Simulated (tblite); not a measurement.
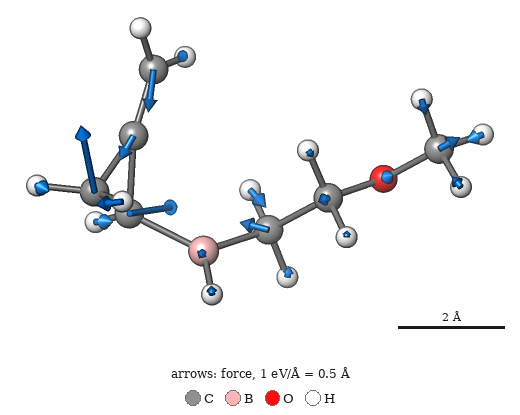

Starting geometry of C7H13BO with the computed forces as blue arrows. The picture is a ball-and-stick view, seen face on.

Computed with tblite, GFN2-xTB geometry optimisation, gas phase. 

### Is this structure relaxed? If not, where do the atoms go?

It isn't relaxed: the largest force vector, on a C atom, is 3.38 eV/Å. The final displacements have little in common with the starting forces (cosine between the two patterns 0.07). An H atom moves most after the best rigid fit: 2.36 Å. Largest moves by element: H 2.36 Å, C 1.61 Å, B 1.29 Å, O 0.63 Å. Among the contacts that change: C–C 1.431 → 1.542 Å, C–C 1.528 → 1.448 Å, B–C 1.584 → 1.541 Å, C–C 1.528 → 1.487 Å. Bond angles that change, for instance: C–C–H 110.2° → 118.8°, H–C–H 122.2° → 113.9°, C–C–C 55.8° → 63.4°. Among other motions, torsion angles change about B–C by about 70°, B–C by about 60°. The energy falls by 0.744 eV in 254 geometry steps. Cost: 2 s on 1 thread of Arm Neoverse V1, with other jobs on the host.
